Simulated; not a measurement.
Run report: GeCl$_{2}$, phonon calculation (part 1 of 2)

GeCl$_{2}$ (P-1, 12 atoms in the cell), computed with DFT PBE+D3(BJ), scalar-relativistic, plane waves, PAW, no spin polarisation.

The structure was made by a generator, so it may or may not be a known phase.

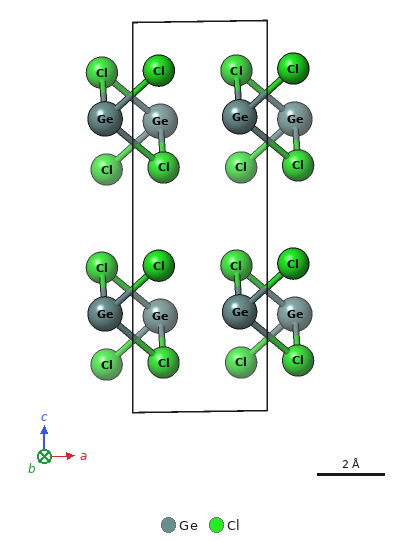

Fig. 1: The input geometry (ball-and-stick view of the cell of the calculation, along the b axis).

Input:
```yaml
crystal:
  lattice:
    - [4.0406606463, 0.0599109866, 0.100687151]
    - [-0.4349235416, 7.0900385614, -0.009966926]
    - [-0.1090879138, -0.0591429073, 11.7093894965]
  atoms:
    - { symbol: Ge, position: [0.2054167083, 0.7393813766, 0.745931376] }
    - { symbol: Ge, position: [0.7946607308, 0.2605848265, 0.7540587171] }
    - { symbol: Ge, position: [0.7945832917, 0.2606186234, 0.254068624] }
    - { symbol: Ge, position: [0.2053392692, 0.7394151735, 0.2459412829] }
    - { symbol: Cl, position: [0.1940232648, 0.126813428, 0.8757325974] }
    - { symbol: Cl, position: [0.7707353165, 0.5464720406, 0.872812552] }
    - { symbol: Cl, position: [0.8061073978, 0.8732090283, 0.6242493976] }
    - { symbol: Cl, position: [0.2293449553, 0.4535019143, 0.6271742191] }
    - { symbol: Cl, position: [0.8059767352, 0.873186572, 0.1242674026] }
    - { symbol: Cl, position: [0.2292646835, 0.4535279594, 0.127187448] }
    - { symbol: Cl, position: [0.1938926022, 0.1267909717, 0.3757506024] }
    - { symbol: Cl, position: [0.7706550447, 0.5464980857, 0.3728257809] }
basis:
  ecutwfc: 420
kpoints:
  mp_grid: { grid: [6, 4, 2] }
hamiltonian:
  xc: pbe
  dispersion: d3bj
scf:
  occupations: { method: fixed }
output:
  eigenvalues: true
phonons:
  method: dfpt
  dielectric: true
  rigid_motions: translations
  qmesh: [2, 1, 1]
  temperatures: { t_max: 1000, t_step: 100 }
  qpath:
    path:
      - [[0.0, 0.0, 0.0], [0.0, 0.5, 0.0]]
      - [[0.0, 0.0, -1.0], [0.0, 0.0, 0.0], [-0.5, 0.0, 0.0]]
      - [[-0.5, 0.5, -1.0], [0.0, 0.0, 0.0], [-0.5, 0.0, -1.0]]
      - [[-0.5, 0.5, 0.0], [0.0, 0.0, 0.0], [0.0, 0.5, -1.0]]
    npoints: 8
```

Launch command:
```bash
dft run input.yaml --threads 4 --pin off --max-ram 8192MiB --backend cpu --events-out ev --progress --plain --runs-dir out
```

Output:
```
Warning: phonons: the dynamical matrix that this run interpolates holds no multipole term above the dipole-dipole one, and a site of this crystal is no centre of inversion, so its interpolated transverse optical and acoustic branches and sound speeds can stay off near Gamma, and the density of states and the thermodynamics with them. What a run solves at a wave vector of phonons.qpoints, Gamma apart, where the deck admits one, is free of this, and under fd what a larger phonons.supercell samples
Engine: dft, x86_64-unknown-linux-gnu
Pseudopotentials: kind: paw
Pseudopotential: Ge, paw, valence charge 14, recommended cutoff 420 eV (normal), Ge.paw
Pseudopotential: Cl, paw, valence charge 7, recommended cutoff 420 eV (normal), Cl.paw
Functional definition: PBE
  parameter kappa = 0.804
  parameter beta = 0.06672455060314922
  exchange = pbe_x(kappa = kappa, mu = beta*pi^2/3)
  correlation = pbe_c(beta = beta)
Crystal: 12 atoms, lattice volume = 335.839 Å³
Basis set: ecut = 420 eV, 6555 PW (Γ), exchange–correlation on 60×96×160 points (8 copies of the dense FFT grid, shifted against one another)
Bands: 68, of which v1, the nominal top of the filled ones, is band 56 counted from 1 (55 counted from 0)
Symmetry: 2 space group operations
k-points: 28 of 48 (irreducible under 1 space group operation, time reversal used)
Non-local potential: Ge, projectors of the file, l = 0: 2, l = 1: 2, l = 2: 3, l = 3: 1
Non-local potential: Cl, projectors of the file, l = 0: 2, l = 1: 2, l = 2: 2
PAW form: soft (Blöchl's): semilocal exchange-correlation on the pseudo side does not see the compensation charge
PAW one-centre angular grid: Ge, 590 points (default); XC on 64 Gauss nodes
PAW one-centre angular grid: Cl, 110 points (default); XC on 64 Gauss nodes
Initial density: superposition of atomic densities (neutral atoms: chi_scale 0, normalization atom), corrected by the library's trained network
Initial wavefunctions: pseudopotential atomic-orbital guess
Functional: x = pbe(κ = 0.804, μ = 0.2195149727645171), c = pbe(β = 0.06672455060314922)
SCF iter   1: F=—  HF=-25827.652287 eV  |F-HF|=—  |Δ(HF+E_count)|=         —  Δρ=1.51e-3  dr2=8.79e-3  ethr=1.77e-3  ⟨swp⟩=5.0  Hψ=6250  notcnv=0  defer=269
preconditioner: auto → Resta (q_TF=auto, 2.272 Å⁻¹)  ε∞=4.1  [insulator: Δε(μ)=2.793 eV  Ē_g=9.728 eV  n_scr=66 (ndim 8)  ℏωp=17.2 eV  f_vac=0.132  ε∞_Penn≈4.1]
SCF iter   2: F=—  HF=-25827.648582 eV  |F-HF|=—  |Δ(HF+E_count)|=   3.71e-3  Δρ=6.91e-4  dr2=1.53e-3  ethr=7.85e-6  ⟨swp⟩=2.0  Hψ=3716  notcnv=0  defer=280
SCF iter   3: F=—  HF=-25827.649254 eV  |F-HF|=—  |Δ(HF+E_count)|=   6.72e-4  Δρ=2.73e-4  dr2=3.13e-4  ethr=1.36e-6  ⟨swp⟩=2.0  Hψ=3340  notcnv=0  defer=280
SCF iter   4: F=—  HF=-25827.649379 eV  |F-HF|=—  |Δ(HF+E_count)|=   1.25e-4  Δρ=1.15e-4  dr2=7.69e-5  ethr=2.80e-7  ⟨swp⟩=2.0  Hψ=3238  notcnv=0  defer=199
SCF iter   5: F=—  HF=-25827.649472 eV  |F-HF|=—  |Δ(HF+E_count)|=   9.37e-5  Δρ=3.25e-5  dr2=5.27e-6  ethr=6.86e-8  ⟨swp⟩=2.0  Hψ=2516  notcnv=0  defer=188
SCF iter   6: F=—  HF=-25827.649651 eV  |F-HF|=—  |Δ(HF+E_count)|=   1.78e-4  Δρ=8.20e-6  dr2=3.93e-7  ethr=4.71e-9  ⟨swp⟩=3.0  Hψ=3284  notcnv=0  defer=188
SCF iter   7: F=—  HF=-25827.649651 eV  |F-HF|=—  |Δ(HF+E_count)|=   7.19e-7  Δρ=2.14e-6  dr2=2.30e-8  ethr=3.51e-10  ⟨swp⟩=2.0  Hψ=2582  notcnv=0  defer=188
SCF iter   8: F=—  HF=-25827.649651 eV  |F-HF|=—  |Δ(HF+E_count)|=   3.09e-8  Δρ=6.66e-7  dr2=2.26e-9  ethr=2.05e-11  ⟨swp⟩=2.0  Hψ=3284  notcnv=0  defer=188
SCF iter   9: F=—  HF=-25827.649651 eV  |F-HF|=—  |Δ(HF+E_count)|=   2.14e-9  Δρ=2.70e-7  dr2=3.46e-10  ethr=2.02e-12  ⟨swp⟩=2.0  Hψ=2667  notcnv=0  defer=188
SCF iter  10: F=-25827.649651 eV  HF=-25827.649651 eV  |F-HF|=1.46e-11  |Δ(HF+E_count)|=  8.00e-11  Δρ=7.69e-8  dr2=3.39e-11  ethr=1.00e-12  ⟨swp⟩=12.7  Hψ=10997  notcnv=0
SCF 1 converged in 10 iterations: F = -25827.649651 eV  dr2 = 3.39e-11
  greatest PAW one-centre occupation: 0.999 electrons in one spin orbital (limit 2), on the Ge atom at site 3 (counted from 0), in its partial waves of l = 2
NSCF: frozen V_eff on 28 k-points
NSCF: frozen V_eff on 28 k-points
DFPT response loops at q = (0, 0, 0) (fractional): preconditioner auto → Resta (q_TF=auto, 2.272 Å⁻¹)  ε∞=4.6 (no band partly filled); β = 1.00, the filter's whole step (`scf.mixing.beta` (0.50) is not read by the response loops at its default; to damp them type it under 1.00, their step now; it binds the ground state too); Anderson in place of MSR1
DFPT response loops at Γ: preconditioner auto → Resta (q_TF=auto, 2.272 Å⁻¹)  ε∞=4.6 (no band partly filled); β = 1.00, the filter's whole step (`scf.mixing.beta` (0.50) is not read by the response loops at its default; to damp them type it under 1.00, their step now; it binds the ground state too); Broyden in place of MSR1
── the response to a field inside a basis, on 6×4×2 k-points: an SCF that follows is theirs, and a resumed run solves both again ──
Bands: 57, of which v1, the nominal top of the filled ones, is band 56 counted from 1 (55 counted from 0)
k-points: 24 of 48
Initial density: handed on by an earlier stage of this run
Initial wavefunctions: pseudopotential atomic-orbital guess (no wavefunctions were taken with the density)
Eigensolver: Dense (24 Hₖ)
SCF iter   1: F=—  HF=-25827.443683 eV  |F-HF|=—  |Δ(HF+E_count)|=         —  Δρ=4.51e-4  dr2=2.03e-4  ethr=1.00e-1
preconditioner: auto → Resta (q_TF=auto, 2.272 Å⁻¹)  ε∞=4.9  [insulator: Δε(μ)=2.983 eV  Ē_g=8.703 eV  n_scr=66 (ndim 8)  ℏωp=17.2 eV  f_vac=0.137  ε∞_Penn≈4.9]
SCF iter   2: F=—  HF=-25827.443856 eV  |F-HF|=—  |Δ(HF+E_count)|=   1.74e-4  Δρ=2.42e-4  dr2=6.42e-5  ethr=1.81e-7
SCF iter   3: F=—  HF=-25827.443938 eV  |F-HF|=—  |Δ(HF+E_count)|=   8.15e-5  Δρ=3.25e-5  dr2=2.41e-6  ethr=5.73e-8
SCF iter   4: F=—  HF=-25827.443938 eV  |F-HF|=—  |Δ(HF+E_count)|=   4.11e-7  Δρ=9.83e-6  dr2=4.18e-7  ethr=2.15e-9
SCF iter   5: F=-25827.443939 eV  HF=-25827.443939 eV  |F-HF|=1.17e-7  |Δ(HF+E_count)|=   2.82e-7  Δρ=4.31e-6  dr2=8.13e-8  ethr=3.73e-10
SCF 1 converged in 5 iterations: F = -25827.443939 eV  dr2 = 8.13e-8
  greatest PAW one-centre occupation: 0.999 electrons in one spin orbital (limit 2), on the Ge atom at site 2 (counted from 0), in its partial waves of l = 2
DFPT response loops at Γ: preconditioner auto → Resta (q_TF=auto, 2.272 Å⁻¹)  ε∞=4.5 (no band partly filled); β = 1.00, the filter's whole step (`scf.mixing.beta` (0.50) is not read by the response loops at its default; to damp them type it under 1.00, their step now; it binds the ground state too); Broyden in place of MSR1
NSCF: frozen V_eff on 28 k-points
NSCF: frozen V_eff on 56 k-points
DFPT response loops at q = (-0.5, 0, 0) (fractional): preconditioner auto → Resta (q_TF=auto, 2.272 Å⁻¹)  ε∞=4.6 (no band partly filled); β = 1.00, the filter's whole step (`scf.mixing.beta` (0.50) is not read by the response loops at its default; to damp them type it under 1.00, their step now; it binds the ground state too); Anderson in place of MSR1
SCF converged after 10 iterations
Free energy (F): -25827.649651 eV
Harris-Foulkes:  -25827.649651 eV  (|F-HF|=1.46e-11)
Internal energy: -25827.649651 eV  (E = F + TS)
E sigma→0 (E₀):  -25827.649651 eV
Fermi energy:    2.244315 eV
--- Per-component energies (eV) ---
  E_band       = -1073.424902
  E_kinetic    = 1716.206144
  E_local      = -14155.471421  (includes V_loc(G=0)·N_el)
  E_nonlocal   = 1876.769255
  E_hartree    = 5942.984885
  E_xc         = -1153.721683
  E_vxc        = -1225.390182  (∫ρ·V_xc dr)
  E_paw        = -13323.602085  (= ΣΔE_a)
  E_vpaw       = -1171.510507  (= ΣTr[D̂ρ^β])
  E_aug_tail   = 0.001921  (compensation charges beyond the density's cutoff)
  E_ewald      = -6728.462503
  E_disp       = -2.354163  (pairwise vdW)
  E_smearing   = -0.000000  (= −TS)
  E_closure    = -0.000000  (closes the sum)
  Σ components = -25827.649651   (vs F -25827.649651, Δ=0.00e0)
--- Band table (eV; the first three rows and the last of 28) ---
  k-point 0: bands = ["-21.5180", "-21.5179", "-21.5145", "-21.5145", "-21.5096", "-21.5096", "-21.5078", "-21.5078", "-21.4864", "-21.4864", "-21.4862", "-21.4862", "-21.4821", "-21.4821", "-21.4799", "-21.4799", "-21.4613", "-21.4613", "-21.4610", "-21.4610", "-12.4947", "-12.3585", "-11.8655", "-11.6977", "-11.6470", "-11.6071", "-11.5637", "-11.5232", "-4.8507", "-4.8001", "-4.1589", "-3.9500", "-1.6774", "-1.3137", "-0.7493", "-0.4826", "-0.4342", "-0.3252", "-0.2970", "-0.2429", "-0.0254", "0.4125", "0.4356", "0.4681", "0.5824", "0.5945", "0.6419", "0.7476", "0.8552", "0.8904", "1.0376", "1.1148", "1.1270", "1.6627", "1.8817", "1.9009", "5.0257", "5.2213", "6.0112", "6.1908", "6.2181", "6.2456", "6.6311", "6.7147", "7.1132", "7.1213", "7.4356", "7.7018"]
  k-point 1: bands = ["-21.5179", "-21.5179", "-21.5145", "-21.5145", "-21.5096", "-21.5096", "-21.5078", "-21.5078", "-21.4864", "-21.4864", "-21.4862", "-21.4862", "-21.4821", "-21.4821", "-21.4799", "-21.4799", "-21.4613", "-21.4613", "-21.4610", "-21.4610", "-12.4353", "-12.4353", "-11.7724", "-11.7723", "-11.6308", "-11.6308", "-11.5405", "-11.5403", "-4.8268", "-4.8268", "-4.0554", "-4.0554", "-1.5188", "-1.5188", "-0.6283", "-0.6282", "-0.4170", "-0.4169", "-0.2368", "-0.2368", "0.2905", "0.2905", "0.4818", "0.4819", "0.5907", "0.5908", "0.6133", "0.6133", "0.8197", "0.8200", "1.0294", "1.0295", "1.5068", "1.5071", "1.8670", "1.8671", "5.1232", "5.1232", "6.0256", "6.0257", "6.3069", "6.3070", "6.6579", "6.6579", "7.1712", "7.1712", "7.5520", "7.5520"]
  k-point 2: bands = ["-21.5184", "-21.5183", "-21.5140", "-21.5140", "-21.5096", "-21.5096", "-21.5077", "-21.5077", "-21.4863", "-21.4863", "-21.4861", "-21.4861", "-21.4828", "-21.4828", "-21.4795", "-21.4795", "-21.4616", "-21.4616", "-21.4607", "-21.4607", "-12.4604", "-12.3304", "-11.8762", "-11.8146", "-11.6502", "-11.6105", "-11.5483", "-11.4855", "-4.7442", "-4.7095", "-4.1913", "-4.0397", "-1.4945", "-1.2117", "-0.7603", "-0.5405", "-0.4269", "-0.3945", "-0.3538", "-0.3251", "-0.0277", "0.0848", "0.1158", "0.4152", "0.5551", "0.5642", "0.6788", "0.7269", "0.8315", "0.9046", "0.9850", "1.0754", "1.5834", "1.6247", "2.0298", "2.0419", "5.2440", "5.4265", "5.9388", "6.0699", "6.1502", "6.4966", "6.7088", "6.7158", "7.0531", "7.0932", "7.4129", "7.4920"]
  k-point 27: bands = ["-21.5218", "-21.5218", "-21.5144", "-21.5144", "-21.5101", "-21.5101", "-21.5070", "-21.5070", "-21.4866", "-21.4866", "-21.4831", "-21.4831", "-21.4813", "-21.4813", "-21.4777", "-21.4777", "-21.4631", "-21.4631", "-21.4605", "-21.4605", "-12.0214", "-12.0214", "-11.7403", "-11.7402", "-11.6252", "-11.6251", "-11.4423", "-11.4421", "-4.8262", "-4.8261", "-4.7361", "-4.7359", "-1.7090", "-1.7089", "-1.4638", "-1.4638", "-0.8758", "-0.8758", "-0.4935", "-0.4935", "-0.2322", "-0.2322", "-0.0203", "-0.0201", "0.3749", "0.3753", "0.6408", "0.6408", "0.7581", "0.7583", "0.9593", "0.9594", "1.6247", "1.6250", "1.7896", "1.7896", "6.0614", "6.0617", "6.2285", "6.2287", "7.0626", "7.0626", "7.2296", "7.2297", "7.4053", "7.4054", "7.7739", "7.7740"]
```

Time and hardware: the PBE+D3(BJ) phonon run behind this took 14 min on 4 threads of Intel Xeon 6975P-C (Granite Rapids), with a peak memory of 5.8 GiB. The host was shared, and the program was a development build.
